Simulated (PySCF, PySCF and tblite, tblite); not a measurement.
**C₅H₁₀O₂: conformers and averaged spectra**

Which conformers does C₅H₁₀O₂ (`CC1OCCCO1`) populate, and what do their averaged NMR parameters look like?

Programs: PySCF 2.14.0 with density-fitted response routines of our own, and tblite 0.8.0. All values are computed, except where a source is named. Atoms count from 0 throughout.

## 1. The starting structure

17 atoms, charge 0, multiplicity 1; geometry from: MMFF94s geometry.

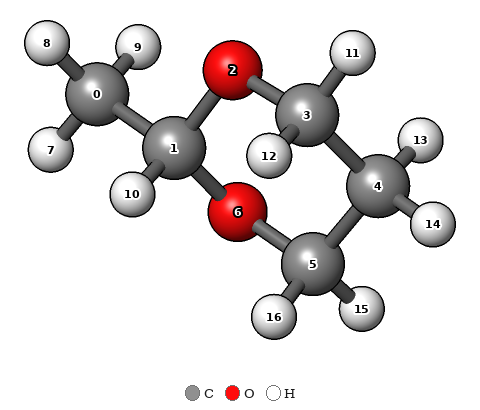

The starting geometry (carbon grey, oxygen red, hydrogen white), atoms numbered.

## 2. GFN2-xTB relaxation, conformer 1

What the job is given:

```
{"job": {"xc": "GFN2-xTB", "basis": "xTB", "kind": "relax"}, "charge": 0, "multiplicity": 1}
C      2.431900     0.180700     0.007500
C      0.934700     0.119500    -0.319100
O      0.297100     1.159900     0.406600
C     -1.116100     1.157800     0.155500
C     -1.699900    -0.199200     0.557800
C     -0.937100    -1.297900    -0.165700
O      0.463000    -1.163900     0.088000
H      2.978300    -0.604700    -0.505000
H      2.844900     1.152400    -0.272200
H      2.590000     0.051600     1.087500
H      0.794400     0.246900    -1.391400
H     -1.572800     1.942100     0.765700
H     -1.311600     1.382000    -0.880700
H     -1.571200    -0.333600     1.629200
H     -2.770000    -0.237700     0.319700
H     -1.255600    -2.277700     0.211700
H     -1.107000    -1.266200    -1.241700
```

Command:

```console
> OMP_NUM_THREADS=1 python ens_run.py task.json out
```

This one command runs the whole study; its stages follow in the order run.

Standard output:

```text
step      E/eV     max force
  0    -651.51749    1.502
  1    -651.56980    0.333
  2    -651.57724    0.309
  3    -651.58933    0.248
  4    -651.59719    0.241
  5    -651.60197    0.150
  6    -651.60397    0.101
  7    -651.60520    0.093
  8    -651.60608    0.077
  9    -651.60667    0.051
 10    -651.60706    0.053
 11    -651.60738    0.051
 12    -651.60764    0.036
 13    -651.60764    0.036
 14    -651.60774    0.025
 15    -651.60784    0.019
 16    -651.60789    0.018
 17    -651.60797    0.016
 18    -651.60801    0.015
 19    -651.60804    0.013
 20    -651.60807    0.010
 21    -651.60809    0.010
 22    -651.60811    0.009
 23    -651.60812    0.007
 24    -651.60812    0.007
 25    -651.60813    0.007
 26    -651.60814    0.007
 27    -651.60814    0.006
 28    -651.60815    0.004
```

The energy fell by 0.091 eV, and the atoms moved 0.04 Å (root mean square).

GFN2-xTB relaxation, conformer 2:

What the job is given:

```
{"job": {"xc": "GFN2-xTB", "basis": "xTB", "kind": "relax"}, "charge": 0, "multiplicity": 1}
C      1.935500     0.480700    -0.169500
C      1.036700    -0.543600     0.514400
O      0.373400    -1.400200    -0.396800
C     -0.722000    -0.749700    -1.068100
C     -1.687100    -0.176200    -0.037800
C     -0.931000     0.734100     0.898200
O      0.167800     0.041600     1.481700
H      1.354100     1.196600    -0.763800
H      2.488500     1.066400     0.570800
H      2.627300    -0.009400    -0.842200
H      1.704900    -1.206800     1.091900
H     -0.347200     0.007400    -1.741600
H     -1.235700    -1.507800    -1.660900
H     -2.496200     0.362700    -0.542400
H     -2.123700    -0.988700     0.537600
H     -0.569300     1.636700     0.404100
H     -1.582900     1.068100     1.714600
```

Standard output:

```text
step      E/eV     max force
  0    -651.46082    0.926
  1    -651.49573    0.315
  2    -651.50501    0.296
  3    -651.51816    0.253
  4    -651.52393    0.203
  5    -651.52797    0.132
  6    -651.52984    0.090
  7    -651.53084    0.067
  8    -651.53134    0.054
  9    -651.53170    0.051
 10    -651.53198    0.042
 11    -651.53220    0.033
 12    -651.53220    0.033
 13    -651.53228    0.025
 14    -651.53240    0.021
 15    -651.53244    0.019
 16    -651.53253    0.025
 17    -651.53258    0.024
 18    -651.53264    0.016
 19    -651.53268    0.013
 20    -651.53270    0.012
 21    -651.53272    0.009
 22    -651.53273    0.007
 23    -651.53273    0.006
 24    -651.53274    0.005
 25    -651.53274    0.004
```

The energy fell by 0.072 eV, and the atoms moved 0.03 Å (root mean square).

## 3. GFN2-xTB relaxation, conformer 3

What the job is given:

```
{"job": {"xc": "GFN2-xTB", "basis": "xTB", "kind": "relax"}, "charge": 0, "multiplicity": 1}
C      2.242200    -0.329900     0.184100
C      0.954900     0.507400     0.191000
O      0.053300    -0.038900     1.162700
C     -0.902500    -0.899400     0.543000
C     -1.754800    -0.125900    -0.427200
C     -0.932400     0.959700    -1.110100
O      0.438500     0.565800    -1.132700
H      2.676200    -0.389000     1.190600
H      2.034500    -1.352200    -0.151500
H      2.964900     0.099300    -0.499500
H      1.203200     1.519600     0.520000
H     -0.382500    -1.737800     0.059700
H     -1.535500    -1.340300     1.345200
H     -2.165900    -0.816100    -1.178900
H     -2.611000     0.350800     0.071800
H     -1.268300     1.115900    -2.124700
H     -1.021800     1.922800    -0.580500
```

Standard output:

```text
step      E/eV     max force
  0    -651.32500    1.345
  1    -651.38270    0.394
  2    -651.39680    0.341
  3    -651.41490    0.325
  4    -651.42537    0.276
  5    -651.43324    0.171
  6    -651.43645    0.105
  7    -651.43821    0.086
  8    -651.43934    0.089
  9    -651.44009    0.076
 10    -651.44049    0.047
 11    -651.44075    0.043
 12    -651.44099    0.037
 13    -651.44099    0.037
 14    -651.44109    0.032
 15    -651.44125    0.027
 16    -651.44132    0.029
 17    -651.44148    0.025
 18    -651.44157    0.022
 19    -651.44164    0.021
 20    -651.44171    0.026
 21    -651.44178    0.021
 22    -651.44183    0.016
 23    -651.44186    0.012
 24    -651.44188    0.012
 25    -651.44191    0.014
 26    -651.44194    0.012
 27    -651.44196    0.011
 28    -651.44197    0.010
 29    -651.44199    0.009
 30    -651.44200    0.011
 31    -651.44202    0.010
 32    -651.44203    0.010
 33    -651.44205    0.008
 34    -651.44206    0.009
 35    -651.44207    0.006
 36    -651.44207    0.005
 37    -651.44208    0.005
 38    -651.44208    0.004
```

Relaxing gained 0.117 eV and moved the atoms by 0.04 Å on average (rms).

## 4. DFT optimisation, start 1: PBE0-D3(BJ)/def2-SVP

What the job is given:

```
{"job": {"kind": "geom", "xc": "PBE0", "basis": "def2-SVP", "d3": "d3bj", "grid": 1, "maxiter": 40}, "charge": 0, "multiplicity": 1}
C      2.423852     0.181651     0.020341
C      0.939708     0.113529    -0.295685
O      0.291987     1.151462     0.391632
C     -1.102218     1.147044     0.166066
C     -1.707373    -0.198492     0.569250
C     -0.921206    -1.289624    -0.159175
O      0.463013    -1.150439     0.084285
H      2.943354    -0.609444    -0.510268
H      2.812435     1.150666    -0.275066
H      2.557949     0.048889     1.089100
H      0.759567     0.246029    -1.388522
H     -1.504452     1.968208     0.761738
H     -1.304004     1.340541    -0.900843
H     -1.594755    -0.333927     1.645620
H     -2.763032    -0.241590     0.304681
H     -1.188427    -2.287185     0.193459
H     -1.113397    -1.225287    -1.243266
```

Standard output:

```text
step      E/eV     max force
  0     -9424.73342   0.9777
  1     -9424.76479   0.1452
  2     -9424.76561   0.0156
```

Wall time 44 s (1 thread of Arm Neoverse V1, shared host); peak memory 0.58 GiB.

Relaxing gained 0.032 eV and moved the atoms by 0.01 Å on average (rms).

## 5. DFT optimisation, start 2: PBE0-D3(BJ)/def2-SVP

What the job is given:

```
{"job": {"kind": "geom", "xc": "PBE0", "basis": "def2-SVP", "d3": "d3bj", "grid": 1, "maxiter": 40}, "charge": 0, "multiplicity": 1}
C      1.929762     0.500245    -0.180554
C      1.036984    -0.537013     0.516114
O      0.366103    -1.374853    -0.392311
C     -0.719513    -0.754608    -1.055642
C     -1.707830    -0.175786    -0.043259
C     -0.922198     0.734133     0.901012
O      0.173667     0.038356     1.465242
H      1.347436     1.201798    -0.771262
H      2.482261     1.051566     0.574686
H      2.624633    -0.017744    -0.835148
H      1.672954    -1.216361     1.098825
H     -0.361263     0.037256    -1.729489
H     -1.176669    -1.543600    -1.656129
H     -2.496231     0.380660    -0.548349
H     -2.148999    -0.991287     0.531423
H     -0.578282     1.629783     0.363402
H     -1.529813     1.049486     1.751531
```

Standard output:

```text
step      E/eV     max force
  0     -9424.54561   0.9440
  1     -9424.57761   0.1226
  2     -9424.57827   0.0100
```

Wall time 46 s (1 thread of Arm Neoverse V1, shared host); peak memory 0.59 GiB.

The energy fell by 0.033 eV, and the atoms moved 0.01 Å (root mean square).

## 6. DFT optimisation, start 3: PBE0-D3(BJ)/def2-SVP

What the job is given:

```
{"job": {"kind": "geom", "xc": "PBE0", "basis": "def2-SVP", "d3": "d3bj", "grid": 1, "maxiter": 40}, "charge": 0, "multiplicity": 1}
C      2.243338    -0.336284     0.168836
C      0.959986     0.489954     0.210189
O      0.029778    -0.019972     1.143434
C     -0.907615    -0.894134     0.550932
C     -1.798098    -0.128424    -0.440892
C     -0.913988     0.944194    -1.101465
O      0.439638     0.540758    -1.089778
H      2.679174    -0.375322     1.162118
H      2.019995    -1.344472    -0.169007
H      2.939994     0.121810    -0.525594
H      1.182378     1.513448     0.571380
H     -0.386703    -1.708768     0.030695
H     -1.486177    -1.312161     1.375286
H     -2.193967    -0.820412    -1.183491
H     -2.630269     0.347265     0.076707
H     -1.171685     1.095059    -2.150313
H     -1.012776     1.899492    -0.566050
```

Standard output:

```text
step      E/eV     max force
  0     -9424.47585   0.9940
  1     -9424.50926   0.1885
  2     -9424.50860   0.0665
  3     -9424.51045   0.0546
  4     -9424.51085   0.0166
```

It took 79 s on 1 thread of Arm Neoverse V1, shared host; peak memory 0.58 GiB.

Relaxing gained 0.035 eV and moved the atoms by 0.03 Å on average (rms).

## 7. Shieldings, conformer 1: PBE0/pcSseg-1

What the job is given:

```
{"job": {"xc": "PBE0", "basis": "pcSseg-1", "kind": "nmr", "pop": true}, "charge": 0, "multiplicity": 1}
C      2.411747     0.181521     0.014656
C      0.941529     0.113044    -0.290597
O      0.296010     1.145869     0.395525
C     -1.092867     1.147673     0.172906
C     -1.692954    -0.195877     0.555966
C     -0.911535    -1.290373    -0.153170
O      0.466010    -1.144813     0.091210
H      2.945017    -0.616630    -0.518552
H      2.814219     1.158012    -0.285677
H      2.557922     0.050252     1.096001
H      0.748057     0.243722    -1.383015
H     -1.513796     1.971060     0.768079
H     -1.304792     1.363389    -0.896321
H     -1.603682    -0.335335     1.645159
H     -2.761519    -0.239722     0.290510
H     -1.197172    -2.293191     0.196423
H     -1.109193    -1.246570    -1.245757
```

Standard output:

```text
coarse grid: 13808 points
cycle   1  E = -346.3854423212  dE =  9.934e-01  |g| = 7.514e-01  |ddm| = 3.499e+00
cycle   2  E = -346.2978884395  dE =  8.755e-02  |g| = 1.038e+00  |ddm| = 1.415e+00
cycle   3  E = -346.4893458547  dE = -1.915e-01  |g| = 8.774e-02  |ddm| = 9.123e-01
cycle   4  E = -346.4906335396  dE = -1.288e-03  |g| = 3.280e-02  |ddm| = 7.794e-02
cycle   5  E = -346.4908785836  dE = -2.450e-04  |g| = 5.908e-03  |ddm| = 2.860e-02
cycle   6  E = -346.4908857137  dE = -7.130e-06  |g| = 8.856e-04  |ddm| = 4.995e-03
final grid: 132176 points
cycle   7  E = -346.5554780160  dE = -3.500e-05  |g| = 1.445e-02  |ddm| = 3.206e-02
cycle   8  E = -346.5554407885  dE =  3.723e-05  |g| = 2.058e-02  |ddm| = 2.079e-02
cycle   9  E = -346.5555160802  dE = -7.529e-05  |g| = 1.142e-03  |ddm| = 1.298e-02
cycle  10  E = -346.5555163809  dE = -3.007e-07  |g| = 1.768e-04  |ddm| = 1.254e-03
cycle  11  E = -346.5555163876  dE = -6.673e-09  |g| = 4.663e-05  |ddm| = 2.095e-04
cycle  12  E = -346.5555163880  dE = -4.235e-10  |g| = 1.356e-05  |ddm| = 5.612e-05
converged SCF energy = -346.5555163880

GIAO shielding tensors (ppm)
atom      isotropic    diamagn.    paramagn.     s11        s22        s33       span
  0 C      161.460     245.996     -84.536    143.417    154.778    186.185     42.768
  1 C       84.742     244.441    -159.699     73.080     80.185    100.961     27.881
  2 O      243.056     399.397    -156.341    173.365    249.892    305.911    132.547
  3 C      116.892     244.155    -127.263     94.847    102.127    153.701     58.854
  4 C      156.534     250.073     -93.539    146.270    154.466    168.866     22.596
  5 C      116.861     244.180    -127.320     94.783    102.110    153.689     58.905
  6 O      242.986     399.419    -156.433    173.309    249.712    305.938    132.630
  7 H       30.180      28.097       2.083     26.296     27.916     36.329     10.033
  8 H       30.180      28.086       2.093     26.297     27.910     36.332     10.035
  9 H       29.877      28.860       1.017     26.282     28.516     34.834      8.552
 10 H       27.053      31.620      -4.567     25.155     25.600     30.403      5.248
 11 H       27.299      28.854      -1.555     22.926     26.216     32.754      9.828
 12 H       27.780      30.123      -2.342     23.316     27.124     32.901      9.586
 13 H       29.355      30.208      -0.854     26.233     27.261     34.570      8.337
 14 H       30.528      29.343       1.185     27.168     27.215     37.200     10.032
 15 H       27.298      28.870      -1.572     22.927     26.212     32.755      9.828
 16 H       27.783      30.138      -2.355     23.327     27.124     32.898      9.572
```

Run time: 31 s. Hardware: 1 thread of Arm Neoverse V1, shared host; peak memory 0.91 GiB.

In short: HOMO -7.59 eV, LUMO 1.57 eV; dipole 1.82 D.

## 8. Single-point energy, conformer 1: PBE0/def2-TZVP

The job, as its differences from that of step 7:

```diff
@@ -1,2 +1,2 @@
-{"job": {"xc": "PBE0", "basis": "pcSseg-1", "kind": "nmr", "pop": true}, "charge": 0, "multiplicity": 1}
+{"job": {"xc": "PBE0", "basis": "def2-TZVP", "kind": "sp"}, "charge": 0, "multiplicity": 1}
 C      2.411747     0.181521     0.014656
```

Standard output:

```text
coarse grid: 13808 points
cycle   1  E = -346.6256349538  dE =  9.806e-01  |g| = 7.743e-01  |ddm| = 2.880e+00
cycle   2  E = -346.5140341020  dE =  1.116e-01  |g| = 1.116e+00  |ddm| = 1.716e+00
cycle   3  E = -346.7348221447  dE = -2.208e-01  |g| = 9.850e-02  |ddm| = 1.196e+00
cycle   4  E = -346.7364382290  dE = -1.616e-03  |g| = 3.861e-02  |ddm| = 8.479e-02
cycle   5  E = -346.7367674172  dE = -3.292e-04  |g| = 6.990e-03  |ddm| = 3.076e-02
cycle   6  E = -346.7367772997  dE = -9.882e-06  |g| = 1.184e-03  |ddm| = 6.293e-03
final grid: 132176 points
cycle   7  E = -346.7264600654  dE = -9.444e-05  |g| = 1.402e-02  |ddm| = 1.042e-01
cycle   8  E = -346.7264247830  dE =  3.528e-05  |g| = 1.998e-02  |ddm| = 1.995e-02
cycle   9  E = -346.7264949297  dE = -7.015e-05  |g| = 1.335e-03  |ddm| = 1.158e-02
cycle  10  E = -346.7264953031  dE = -3.734e-07  |g| = 3.218e-04  |ddm| = 1.753e-03
cycle  11  E = -346.7264953269  dE = -2.376e-08  |g| = 7.666e-05  |ddm| = 5.085e-04
cycle  12  E = -346.7264953280  dE = -1.185e-09  |g| = 2.096e-05  |ddm| = 1.077e-04
cycle  13  E = -346.7264953281  dE = -9.356e-11  |g| = 5.162e-06  |ddm| = 2.615e-05
converged SCF energy = -346.7264953281
```

It took 26 s on 1 thread of Arm Neoverse V1, shared host; peak memory 0.96 GiB.

Key values: HOMO -7.58 eV, LUMO 1.39 eV; dipole 1.67 D.

## 9. Shieldings, conformer 2: PBE0/pcSseg-1

What the job is given:

```
{"job": {"xc": "PBE0", "basis": "pcSseg-1", "kind": "nmr", "pop": false}, "charge": 0, "multiplicity": 1}
C      1.915859     0.491827    -0.174851
C      1.039587    -0.542442     0.520114
O      0.364522    -1.372864    -0.385686
C     -0.714628    -0.759859    -1.050137
C     -1.689817    -0.173348    -0.043200
C     -0.916381     0.727826     0.904714
O      0.173293     0.031474     1.461391
H      1.338639     1.208315    -0.776236
H      2.480501     1.059483     0.578121
H      2.624801    -0.017275    -0.842882
H      1.679861    -1.221726     1.102864
H     -0.360950     0.031139    -1.742587
H     -1.183968    -1.541380    -1.665221
H     -2.493253     0.384220    -0.550672
H     -2.149842    -0.992385     0.532779
H     -0.578414     1.639815     0.371528
H     -1.536807     1.059213     1.750055
```

Standard output:

```text
coarse grid: 13808 points
cycle   1  E = -346.3784685015  dE =  9.700e-01  |g| = 7.498e-01  |ddm| = 3.506e+00
cycle   2  E = -346.3036167953  dE =  7.485e-02  |g| = 1.007e+00  |ddm| = 1.386e+00
cycle   3  E = -346.4814622709  dE = -1.778e-01  |g| = 9.252e-02  |ddm| = 8.761e-01
cycle   4  E = -346.4829215541  dE = -1.459e-03  |g| = 3.298e-02  |ddm| = 7.930e-02
cycle   5  E = -346.4831691162  dE = -2.476e-04  |g| = 6.169e-03  |ddm| = 2.917e-02
cycle   6  E = -346.4831768178  dE = -7.702e-06  |g| = 9.011e-04  |ddm| = 5.401e-03
final grid: 132176 points
cycle   7  E = -346.5483710869  dE = -4.474e-05  |g| = 1.478e-02  |ddm| = 3.213e-02
cycle   8  E = -346.5483305025  dE =  4.058e-05  |g| = 2.119e-02  |ddm| = 2.207e-02
cycle   9  E = -346.5484120200  dE = -8.152e-05  |g| = 1.111e-03  |ddm| = 1.358e-02
cycle  10  E = -346.5484122911  dE = -2.711e-07  |g| = 2.524e-04  |ddm| = 1.323e-03
cycle  11  E = -346.5484123043  dE = -1.326e-08  |g| = 5.406e-05  |ddm| = 2.716e-04
cycle  12  E = -346.5484123049  dE = -5.900e-10  |g| = 1.407e-05  |ddm| = 7.061e-05
converged SCF energy = -346.5484123049

GIAO shielding tensors (ppm)
atom      isotropic    diamagn.    paramagn.     s11        s22        s33       span
  0 C      171.237     249.011     -77.774    141.760    185.503    186.447     44.688
  1 C       89.400     242.003    -152.603     68.868     92.584    106.749     37.880
  2 O      262.525     397.835    -135.310    176.524    296.086    314.965    138.440
  3 C      125.197     244.727    -119.530    106.287    113.190    156.113     49.826
  4 C      155.633     249.794     -94.161    146.370    154.172    166.358     19.988
  5 C      125.217     244.737    -119.521    106.292    113.228    156.130     49.838
  6 O      262.537     397.839    -135.302    176.589    295.967    315.054    138.464
  7 H       28.877      30.632      -1.755     24.580     29.617     32.434      7.853
  8 H       30.497      28.930       1.567     26.359     28.204     36.928     10.569
  9 H       30.498      28.932       1.566     26.357     28.212     36.925     10.568
 10 H       26.274      29.398      -3.124     23.665     24.415     30.742      7.077
 11 H       27.411      30.552      -3.141     23.764     26.686     31.783      8.020
 12 H       27.633      28.822      -1.189     23.251     26.357     33.289     10.038
 13 H       30.484      29.571       0.913     27.113     27.443     36.895      9.782
 14 H       29.225      29.579      -0.354     25.721     27.340     34.614      8.893
 15 H       27.409      30.558      -3.149     23.761     26.693     31.774      8.012
 16 H       27.635      28.826      -1.191     23.252     26.359     33.293     10.041
```

It took 26 s on 1 thread of Arm Neoverse V1, shared host; peak memory 0.92 GiB.

In short: HOMO -7.45 eV, LUMO 1.37 eV; dipole 1.96 D.

## 10. Single-point energy, conformer 2: PBE0/def2-TZVP

The job, as its differences from that of step 9:

```diff
@@ -1,2 +1,2 @@
-{"job": {"xc": "PBE0", "basis": "pcSseg-1", "kind": "nmr", "pop": false}, "charge": 0, "multiplicity": 1}
+{"job": {"xc": "PBE0", "basis": "def2-TZVP", "kind": "sp"}, "charge": 0, "multiplicity": 1}
 C      1.915859     0.491827    -0.174851
```

Standard output:

```text
coarse grid: 13808 points
cycle   1  E = -346.6176461919  dE =  9.571e-01  |g| = 7.732e-01  |ddm| = 2.940e+00
cycle   2  E = -346.5221023339  dE =  9.554e-02  |g| = 1.080e+00  |ddm| = 1.625e+00
cycle   3  E = -346.7259432895  dE = -2.038e-01  |g| = 1.026e-01  |ddm| = 1.121e+00
cycle   4  E = -346.7277114211  dE = -1.768e-03  |g| = 3.838e-02  |ddm| = 8.458e-02
cycle   5  E = -346.7280367159  dE = -3.253e-04  |g| = 7.337e-03  |ddm| = 2.976e-02
cycle   6  E = -346.7280473353  dE = -1.062e-05  |g| = 1.169e-03  |ddm| = 6.856e-03
cycle   7  E = -346.7280476128  dE = -2.775e-07  |g| = 4.837e-04  |ddm| = 1.431e-03
final grid: 132176 points
cycle   8  E = -346.7187642179  dE = -1.109e-04  |g| = 1.412e-02  |ddm| = 1.329e-01
cycle   9  E = -346.7187276456  dE =  3.657e-05  |g| = 2.023e-02  |ddm| = 2.053e-02
cycle  10  E = -346.7188001523  dE = -7.251e-05  |g| = 1.294e-03  |ddm| = 1.113e-02
cycle  11  E = -346.7188004833  dE = -3.309e-07  |g| = 3.894e-04  |ddm| = 1.854e-03
cycle  12  E = -346.7188005172  dE = -3.392e-08  |g| = 1.032e-04  |ddm| = 6.487e-04
cycle  13  E = -346.7188005194  dE = -2.237e-09  |g| = 2.097e-05  |ddm| = 1.291e-04
cycle  14  E = -346.7188005195  dE = -8.697e-11  |g| = 7.366e-06  |ddm| = 3.150e-05
converged SCF energy = -346.7188005195
```

Run time: 28 s. Hardware: 1 thread of Arm Neoverse V1, shared host; peak memory 0.96 GiB.

Key values: HOMO -7.44 eV, LUMO 1.16 eV; dipole 1.83 D.

(Continued in part 2 of 4.)
